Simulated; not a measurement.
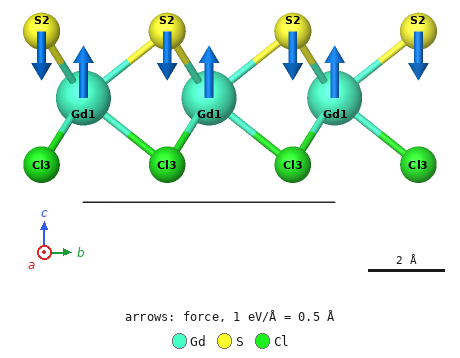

Starting geometry of a slab of composition GdSCl (coarse preliminary run) with the computed forces as blue arrows. The picture is a ball-and-stick view of the 2 × 2 repeat of the cell, outlined in the plane, without the vacuum, seen along the a axis.

All numbers below come from DFT PBE+U+D3(BJ), scalar-relativistic, plane waves, PAW. (plane-wave cutoff 420 eV; k-point mesh 6 × 6 × 1; occupations gaussian; smearing width 0.1 eV; U Gd 6.0 eV; collinear spin; cell and atoms relaxed; force threshold 0.05 eV/Å; at most 80 steps)

> What follows when this structure is relaxed?

It isn't relaxed: the largest force vector, on Gd1, is 2.80 eV/Å. The atoms end up moving mostly along the starting forces (cosine between the two patterns 0.93). The energy falls by 0.467 eV per cell of the calculation in 5 accepted moves (6 points after the start). Largest force component: 2.8 eV/Å at the start, 0.00071 eV/Å at the end. At 1 point the geometry stayed and the basis and grid were re-selected for the new cell (energy shift of 0.1 meV per cell of the calculation at most each time). The largest move relative to the cell and the layer's centre is that of S2, 0.20 Å along the normal (−c). Largest moves by element: S 0.20 Å, Gd 0.14 Å, Cl 0.06 Å. In the plane the drawn cell goes a 7.701 → 7.757 Å (+0.7 %), b 7.701 → 7.757 Å (+0.7 %). Some distances before and after: Gd1–S2 2.842 → 2.657 Å, Gd1–Cl3 2.842 → 2.903 Å. Among the angles between lasting bonds that change: S2–Gd1–S2 85.3° → 93.7°, Gd1–S2–Gd1 85.3° → 93.7°, S2–Gd1–Cl3 77.1° → 72.1°.

Cost: the PBE+U+D3(BJ) cell relaxation behind this (3 atoms in its input) took 40 s of wall time on 4 threads of Intel Xeon at 2.7 GHz, with a peak memory of 0.88 GiB. The command was `dft run input.yaml --threads 4 --pin off --max-ram 10240MiB --backend cpu --events-out ev --progress --plain --runs-dir out`. The host was shared, so the time is rough. The program was a development build.
